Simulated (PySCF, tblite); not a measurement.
# C4H5B2F3O: geometry, infrared bands and NMR shifts

What infrared bands and NMR shifts should C4H5B2F3O (`BBC1=C(OC(F)(F)F)C1`) show?

Computed with tblite 0.8.0 and PySCF 2.14.0, with density-fitted response routines of our own, on a single molecule in the gas phase. Atoms are numbered from 0 throughout.

### Step 1. The starting structure

15 atoms, charge 0, multiplicity 1; geometry from: force field or distance geometry start.

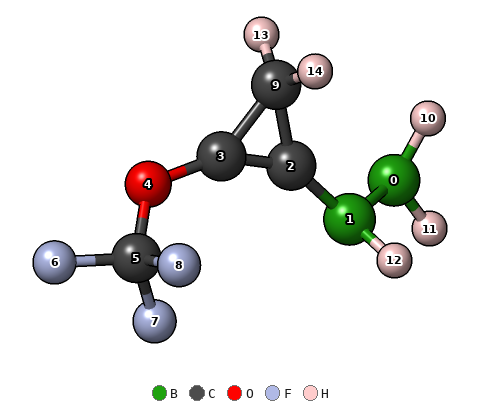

As it starts; boron green, carbon dark grey, oxygen red, fluorine light blue, hydrogen pink, atoms numbered; sticks join atoms by distance.

### Step 2. Relaxing the molecule with GFN2-xTB

What the job is given:

```
{"job": {"kind": "relax", "xc": "GFN2-xTB", "basis": "xTB"}, "charge": 0, "multiplicity": 1}
B      3.128100    -0.449400    -0.486500
B      1.610500    -0.801300     0.152100
C      0.493100     0.286500     0.120200
C     -0.778300     0.635700    -0.114700
O     -2.102500     0.361600    -0.453900
C     -2.863900    -0.715400     0.028600
F     -4.124600    -0.625300    -0.567500
F     -2.261800    -1.913600    -0.376300
F     -3.061000    -0.695300     1.382800
C      0.146700     1.719900     0.324600
H      3.634300     0.538400    -0.091400
H      3.857000    -1.389800    -0.559400
H      1.648000    -1.417200     1.202400
H      0.531900     2.441400    -0.437100
H      0.138000     2.031800     1.390000
```

Command:

```sh
OMP_NUM_THREADS=1 python probes_run.py task.json out
```

This one command runs all jobs of the session in turn.

Standard output:

```text
step      E/eV     max force
  0    -862.56389    2.875
  1    -863.04772    1.461
  2    -863.33896    1.585
  3    -863.42849    1.277
  4    -863.49885    0.993
  5    -863.52623    0.472
  6    -863.55473    0.507
  7    -863.57366    0.399
  8    -863.59158    0.452
  9    -863.60965    0.355
 10    -863.62715    0.486
 11    -863.64394    0.369
 12    -863.65671    0.264
 13    -863.66480    0.222
 14    -863.67087    0.202
 15    -863.67621    0.220
 16    -863.68150    0.203
 17    -863.68825    0.298
 18    -863.69793    0.327
 19    -863.71104    0.379
 20    -863.72581    0.437
 21    -863.73927    0.301
 22    -863.74818    0.249
 23    -863.75389    0.154
 24    -863.75789    0.347
 25    -863.76454    0.277
 26    -863.77166    0.213
 27    -863.78256    0.271
 28    -863.78825    0.210
 29    -863.79552    0.197
 30    -863.80029    0.282
 31    -863.80351    0.172
 32    -863.80617    0.109
 33    -863.80784    0.098
 34    -863.80907    0.116
 35    -863.81189    0.163
 36    -863.81484    0.140
 37    -863.81819    0.123
 38    -863.82114    0.108
 39    -863.82321    0.126
 40    -863.82455    0.102
 41    -863.82583    0.100
 42    -863.82709    0.105
 43    -863.82873    0.123
 44    -863.83099    0.141
 45    -863.83385    0.115
 46    -863.83680    0.159
 47    -863.83941    0.166
 48    -863.84176    0.136
 49    -863.84400    0.137
 50    -863.84626    0.150
 51    -863.84881    0.135
 52    -863.85161    0.142
 53    -863.85415    0.129
 54    -863.85610    0.135
 55    -863.85759    0.140
 56    -863.85895    0.139
 57    -863.86035    0.099
 58    -863.86183    0.101
 59    -863.86279    0.095
 60    -863.86437    0.080
 61    -863.86561    0.076
 62    -863.86642    0.078
 63    -863.86688    0.059
 64    -863.86725    0.051
 65    -863.86770    0.052
 66    -863.86822    0.045
 67    -863.86877    0.060
 68    -863.86938    0.055
 69    -863.86999    0.061
 70    -863.87047    0.047
 71    -863.87072    0.043
 72    -863.87084    0.036
 73    -863.87100    0.032
 74    -863.87123    0.042
 75    -863.87153    0.049
 76    -863.87186    0.051
 77    -863.87227    0.049
 78    -863.87289    0.078
 79    -863.87390    0.108
 80    -863.87520    0.111
 81    -863.87638    0.072
 82    -863.87714    0.058
 83    -863.87750    0.042
 84    -863.87768    0.065
 85    -863.87792    0.032
 86    -863.87816    0.035
 87    -863.87842    0.055
 88    -863.87882    0.072
 89    -863.87929    0.072
 90    -863.87980    0.050
 91    -863.88013    0.042
 92    -863.88035    0.036
 93    -863.88056    0.031
 94    -863.88073    0.034
 95    -863.88083    0.031
 96    -863.88091    0.026
 97    -863.88102    0.029
 98    -863.88125    0.034
 99    -863.88155    0.034
100    -863.88189    0.027
101    -863.88217    0.034
102    -863.88244    0.037
103    -863.88269    0.042
104    -863.88290    0.032
105    -863.88305    0.031
106    -863.88321    0.039
107    -863.88339    0.037
108    -863.88362    0.035
109    -863.88378    0.035
110    -863.88387    0.020
111    -863.88391    0.018
112    -863.88398    0.013
113    -863.88403    0.013
114    -863.88405    0.011
115    -863.88405    0.011
116    -863.88406    0.007
```

Along the way: (not every step is listed)

```csv
step,energy from step 0 (eV),largest force (eV/Å)
0,0.0000,2.8748
1,-0.4838,1.4611
2,-0.7751,1.5849
3,-0.8646,1.2766
4,-0.9350,0.9931
5,-0.9623,0.4716
6,-0.9908,0.5073
7,-1.0098,0.3993
8,-1.0277,0.4517
18,-1.1340,0.3270
28,-1.2244,0.2097
38,-1.2572,0.1079
48,-1.2779,0.1357
58,-1.2979,0.1011
68,-1.3055,0.0555
78,-1.3090,0.0782
88,-1.3149,0.0721
98,-1.3174,0.0344
108,-1.3197,0.0350
111,-1.3200,0.0181
112,-1.3201,0.0133
113,-1.3201,0.0127
114,-1.3202,0.0106
115,-1.3202,0.0114
116,-1.3202,0.0066
```

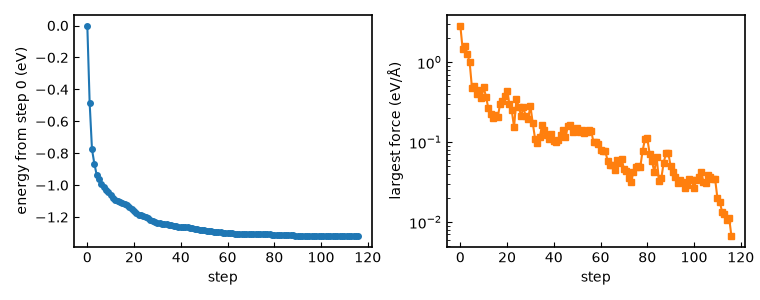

Energy and force, step by step.

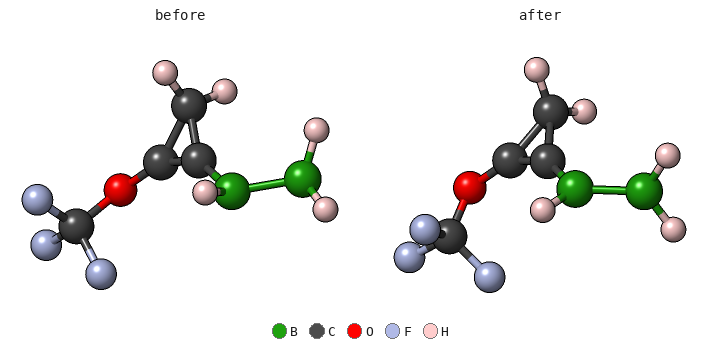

The geometry before (left) and after (right).

Close pairs (by a distance rule), those that changed most:

```csv
bond,before (Å),after (Å),change (Å)
O4–C5,1.404,1.329,-0.075
C5–F6,1.397,1.326,-0.072
C2–C9,1.489,1.549,+0.060
C5–F7,1.401,1.341,-0.060
B0–B1,1.684,1.628,-0.056
B1–C2,1.560,1.511,-0.048
B1–H12,1.218,1.177,-0.041
C9–H13,1.118,1.085,-0.033
```

The final coordinates are the input of the step that follows.

### Step 3. Infrared spectrum with GFN2-xTB

What the job is given:

```
{"job": {"kind": "ir", "xc": "GFN2-xTB", "basis": "xTB"}, "charge": 0, "multiplicity": 1}
B      2.894838    -0.643194    -0.162986
B      1.432539    -0.653143     0.552320
C      0.381531     0.418144     0.374226
C     -0.857729     0.809246     0.186673
O     -2.157171     0.522075    -0.124038
C     -2.488964    -0.762105    -0.040656
F     -3.777928    -0.899495    -0.319465
F     -1.812515    -1.541759    -0.896837
F     -2.284832    -1.288375     1.173702
C      0.096561     1.923335     0.146919
H      3.832113    -0.162302     0.352158
H      3.107961    -1.157629    -1.194302
H      1.122410    -1.541549     1.259915
H      0.333267     2.403311    -0.796740
H      0.173504     2.581428     1.003092
```

Standard output:

```text
mode    cm-1     km/mol
  1      32.3      0.14
  2      43.1      0.31
  3      77.7      0.91
  4      81.4      2.44
  5     130.3      0.49
  6     176.6      1.48
  7     262.1      1.41
  8     298.3      0.96
  9     353.7      3.85
 10     374.8      6.11
 11     390.8     13.41
 12     414.9      4.28
 13     462.7     15.92
 14     503.8      4.02
 15     562.1     25.81
 16     600.1     22.37
 17     656.8     28.42
 18     737.3     36.88
 19     760.6     64.18
 20     812.5     45.87
 21     850.2     41.59
 22     893.7     61.65
 23     958.7      0.24
 24    1016.7     68.34
 25    1027.7     32.42
 26    1039.5    419.61
 27    1043.1     37.37
 28    1113.1    278.97
 29    1160.2      5.73
 30    1177.3    729.30
 31    1190.4    104.04
 32    1267.6     70.58
 33    1470.9      0.87
 34    1865.4    325.00
 35    2568.0     93.08
 36    2617.0     84.54
 37    2635.7     99.65
 38    3014.3     40.59
 39    3038.2     28.87
```

The strongest bands and the atoms that carry them (share of the mass-weighted mode):

```csv
cm⁻¹,km/mol,atoms
1040,419.6,"C5 75 %, F7 12 %, F8 12 %"
1113,279.0,"C5 69 %, F6 14 %"
1177,729.3,"C5 70 %, O4 23 %"
1190,104.0,"C3 22 %, C9 22 %, B1 21 %, C2 17 %"
1865,325.0,"C3 50 %, C2 43 %"
2568,93.1,H12 92 %
2617,84.5,"H10 69 %, H11 26 %"
2636,99.7,"H11 66 %, H10 23 %, B0 10 %"
```

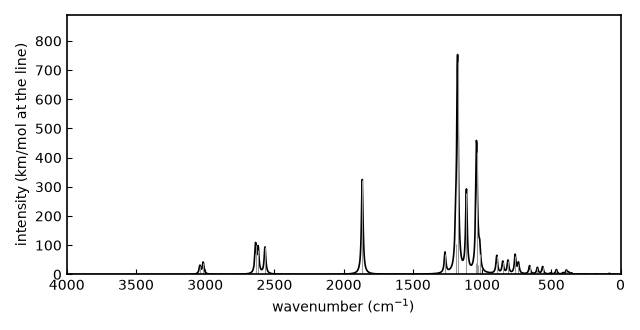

The infrared spectrum from these modes, unscaled. Lines are broadened to a width of 14 cm⁻¹ (Lorentzian).

### Step 4. Shielding tensors: PBE0/pcSseg-1

Same as in step 3 but for these lines:

```diff
@@ -1,2 +1,2 @@
-{"job": {"kind": "ir", "xc": "GFN2-xTB", "basis": "xTB"}, "charge": 0, "multiplicity": 1}
+{"job": {"kind": "nmr", "xc": "PBE0", "basis": "pcSseg-1"}, "charge": 0, "multiplicity": 1}
 B      2.894838    -0.643194    -0.162986
```

Method: GIAO PBE0/pcSseg-1 NMR shielding, non-relativistic, gas phase.

Standard output:

```text
coarse grid: 13960 points
cycle   1  E = -578.8031010807  dE =  1.833e+00  |g| = 1.035e+00  |ddm| = 3.563e+00
cycle   2  E = -578.5711264226  dE =  2.320e-01  |g| = 1.586e+00  |ddm| = 1.418e+00
cycle   3  E = -578.9895308691  dE = -4.184e-01  |g| = 2.027e-01  |ddm| = 9.764e-01
cycle   4  E = -578.9965554105  dE = -7.025e-03  |g| = 9.380e-02  |ddm| = 2.230e-01
cycle   5  E = -578.9985052915  dE = -1.950e-03  |g| = 1.531e-02  |ddm| = 8.328e-02
cycle   6  E = -578.9985568926  dE = -5.160e-05  |g| = 4.955e-03  |ddm| = 1.769e-02
cycle   7  E = -578.9985617895  dE = -4.897e-06  |g| = 1.204e-03  |ddm| = 4.174e-03
final grid: 140128 points
cycle   8  E = -579.0846966573  dE = -5.358e-05  |g| = 8.892e-03  |ddm| = 2.848e-02
cycle   9  E = -579.0846820398  dE =  1.462e-05  |g| = 1.277e-02  |ddm| = 1.550e-02
cycle  10  E = -579.0847116039  dE = -2.956e-05  |g| = 1.766e-03  |ddm| = 9.654e-03
cycle  11  E = -579.0847122559  dE = -6.520e-07  |g| = 4.946e-04  |ddm| = 1.631e-03
cycle  12  E = -579.0847123068  dE = -5.089e-08  |g| = 1.459e-04  |ddm| = 5.183e-04
cycle  13  E = -579.0847123123  dE = -5.487e-09  |g| = 5.039e-05  |ddm| = 1.685e-04
cycle  14  E = -579.0847123127  dE = -4.388e-10  |g| = 1.000e-05  |ddm| = 3.431e-05
converged SCF energy = -579.0847123127

GIAO shielding tensors (ppm)
atom      isotropic    diamagn.    paramagn.     s11        s22        s33       span
  0 B       -7.629     196.533    -204.162   -130.974    -26.603    134.690    265.664
  1 B       16.612     194.326    -177.714    -91.723     14.085    127.475    219.197
  2 C       86.174     259.404    -173.229    -22.488    110.862    170.148    192.636
  3 C       19.512     257.333    -237.822   -118.769     71.002    106.303    225.073
  4 O      156.476     396.584    -240.108     81.353    156.525    231.550    150.197
  5 C       56.369     237.181    -180.812     52.975     53.927     62.204      9.229
  6 F      248.352     464.442    -216.090    185.989    205.075    353.992    168.003
  7 F      245.967     476.359    -230.393    167.715    208.986    361.199    193.484
  8 F      237.249     474.273    -237.024    162.066    193.393    356.289    194.223
  9 C      161.142     253.699     -92.557    122.932    148.402    212.093     89.160
 10 H       21.524      29.043      -7.520      9.473     25.396     29.702     20.229
 11 H       21.605      29.542      -7.937      9.003     26.195     29.617     20.614
 12 H       22.680      30.448      -7.768     13.173     25.652     29.216     16.043
 13 H       29.871      31.454      -1.584     24.734     27.363     37.516     12.782
 14 H       29.254      30.805      -1.552     24.300     26.971     36.491     12.192
```

Run time: 37 s. Hardware: 1 thread of Arm Neoverse V1, shared host; peak memory 0.84 GiB.

The references, computed at this level on geometries of the same kind, shield at (ppm): 1H TMS 31.72, 13C TMS 186.9, 19F CFCl3 170.9, 17O H2O 336.1, 11B BF3·OEt2 100.1. Their shielding less the atom's gives the shift. The references are single molecules in the gas phase, so shifts against H2O, NH3, PH3, H3PO4 or CFCl3 are not on the usual liquid scales and can be off by tens of ppm. Atoms listed in one row are averaged.

```csv
atoms,environment,σ (ppm),δ (ppm),δ scaled to CDCl3
C3,alkene carbon bearing oxygen,19.5,167.4,161.5
C5,CF3 carbon,56.4,130.6,125.5
C2,β carbon of an enol-ether or enamine type C=C,86.2,100.8,96.4
C9,three-membered-ring carbon,161.1,25.8,23.2
"H10, H11",hydrogen on a boron bonded to B,21.56,10.15,–
H12,"hydrogen on a boron bonded to C, B",22.68,9.04,–
"H13, H14",hydrogen on a three-membered-ring carbon,29.56,2.15,2.14
B0,"boron bonded to B, 2 H",-7.6,107.7,–
B1,"boron bonded to C, B, H",16.6,83.5,–
O4,ether oxygen,156.5,179.6,–
"F6, F7, F8",fluorine of an OCF3 group,243.9,-72.9,–
```

The scaled column applies a straight-line fit of computed shieldings to shifts measured in CDCl3, and one for carbons that bear F (root-mean-square error 0.16 ppm for H, 1.9 ppm for C).

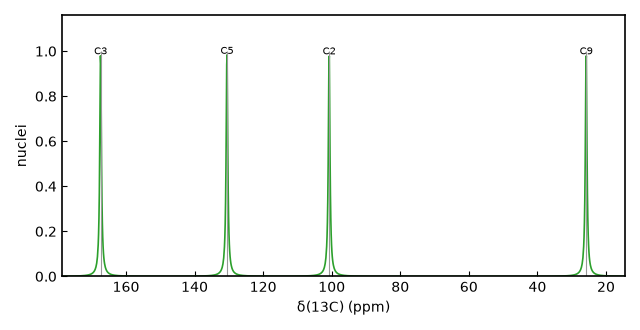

13C lines at the computed shifts, without couplings. Lines are broadened to a width of 0.57 ppm (Lorentzian).

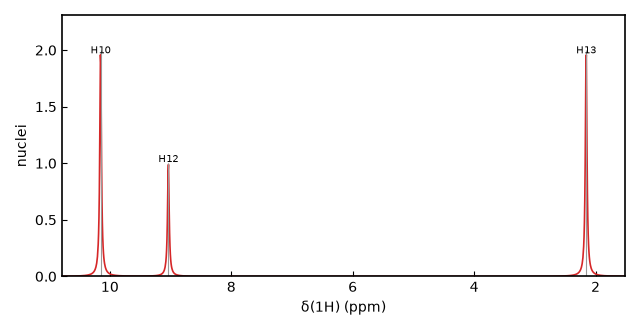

1H lines at the computed shifts, without couplings. Lines are broadened to a width of 0.03 ppm (Lorentzian).

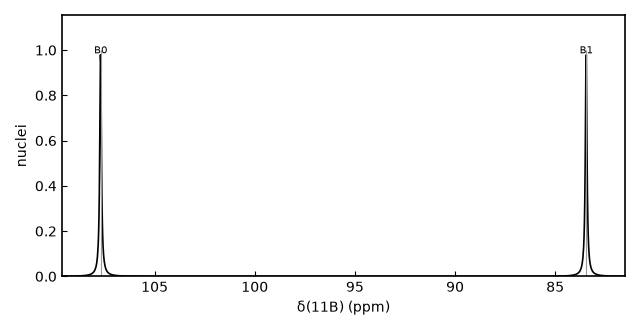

11B lines at the computed shifts, without couplings. Lines are broadened to a width of 0.10 ppm (Lorentzian).

Charges from the same density, by scheme (e):

```csv
atoms,Mulliken,IAO,Hirshfeld,ESP fit
B0,-0.06,-0.06,0.10,0.31
B1,0.19,-0.02,0.08,0.03
C2,-0.30,-0.13,-0.09,-0.10
C3,0.12,0.20,0.08,0.24
O4,-0.41,-0.28,-0.09,-0.29
C5,0.96,0.96,0.32,0.74
"F6, F7, F8",-0.25,-0.27,-0.09,-0.20
C9,-0.13,-0.26,-0.08,-0.28
```

Mulliken charges:

B0 -0.06; B1 0.19; C2 -0.30; C3 0.12; O4 -0.41; C5 0.96; F6 -0.23; F7 -0.26; F8 -0.26; C9 -0.13; H10 0.03; H11 0.04; H12 0.04; H13 0.13; H14 0.14

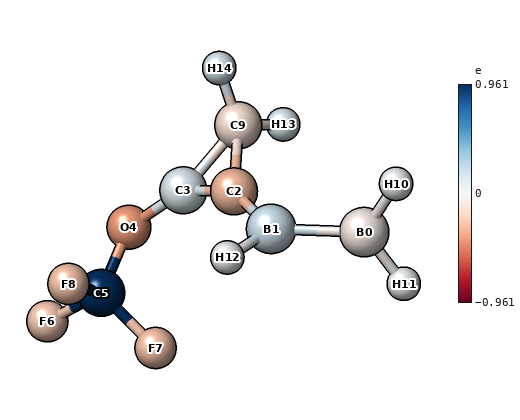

Mulliken charges, as colours on the atoms.

Mayer bond orders: B0–B1 1.06, B1–C2 1.03, C2–C3 1.63, C3–O4 0.99, O4–C5 1.04, C5–F6 1.08, C5–F7 1.01, C5–F8 1.01, C3–C9 1.08, C9–C2 0.82.

Ring of atoms C2, C3, C9: NICS(0) -27.5, NICS(1) -5.8, NICS(1)zz -11.4 ppm (means of both faces).

In rings of three or four atoms NICS is ruled by the nearby σ bonds, so it says little on aromaticity.

The fields below are evaluated on a grid from the run's orbitals.

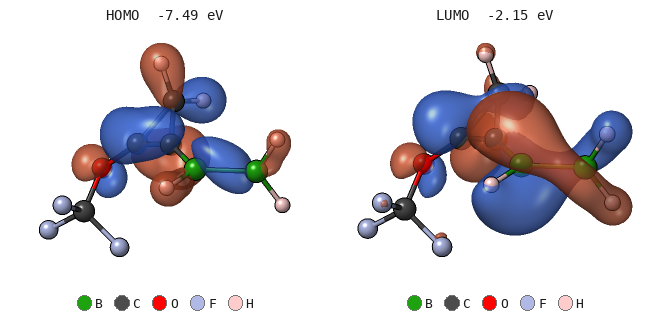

PBE0/pcSseg-1 orbitals near the gap, drawn at the value that encloses 70 % of each; the two colours are the two signs.

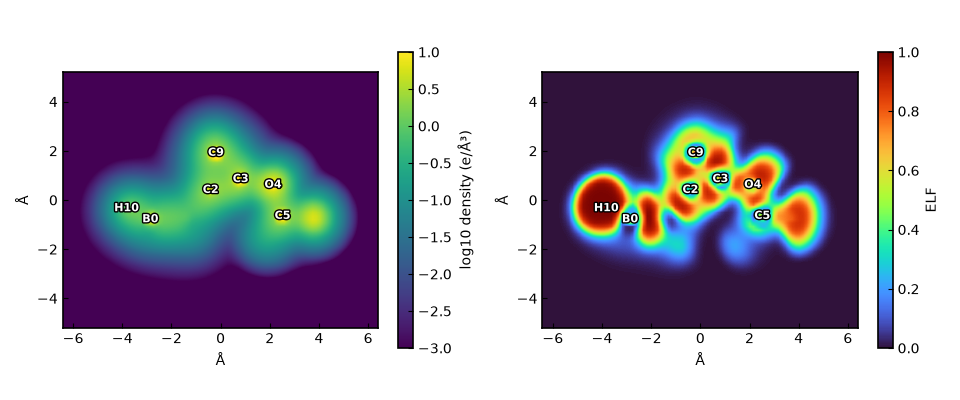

Density (left) and ELF (right) in a plane through or near 7 of the atoms.

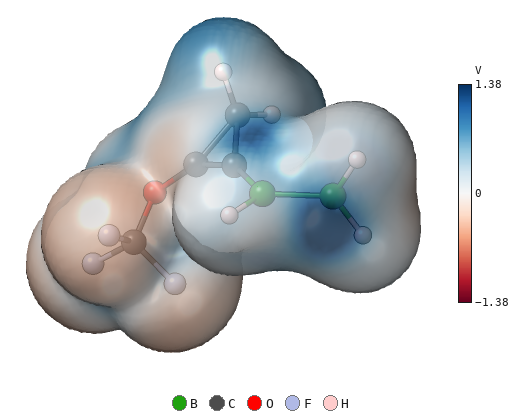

The potential that a unit positive charge feels on the 0.002 e/bohr³ surface, from -0.39 V near F8 to 1.38 V near B0.

### Step 5. Outcome

| quantity | value |
| --- | --- |
| strongest single infrared mode (GFN2-xTB) | 1177 cm⁻¹, 729 km/mol |
| zero-point energy (GFN2-xTB) | 53.9 kcal/mol |
| 13C shifts against TMS (PBE0/pcSseg-1) | 167.4, 130.6, 100.8, 25.8 ppm |
| 1H shifts against TMS (PBE0/pcSseg-1, means over atoms taken as alike) | 10.15, 9.04, 2.15 ppm |
| 11B shifts against BF3·OEt2 (PBE0/pcSseg-1) | 107.7, 83.5 ppm |
| 17O shifts against H2O (PBE0/pcSseg-1) | 179.6 ppm |
| 19F shifts against CFCl3 (PBE0/pcSseg-1, means over atoms taken as alike) | -72.9 ppm |
| surface potential, least and greatest | -0.39 V and 1.38 V |

What this shows: Relaxing lowered the energy by 1.320 eV in 116 steps; the close pair that moved most is O4–C5, from 1.404 to 1.329 Å. No mode is imaginary among the 39: a minimum at this level. The strongest single mode, at 1177 cm⁻¹, moves mainly C5. GFN2-xTB is a fitted tight-binding method: band positions and strengths are rough. Its intensities can rank the bands wrongly. C3 (alkene carbon bearing oxygen) lies farthest downfield among carbon, at 167.4 ppm; an sp2 carbon further deshielded by the attached heteroatom. At PBE0/pcSseg-1: The largest span, 266 ppm, is at B0, where the paramagnetic term is -204 ppm. By nearest atom (PBE0/pcSseg-1), the HOMO sits on C2 30 %; C3 22 % and the LUMO on B1 35 %; C3 19 %.
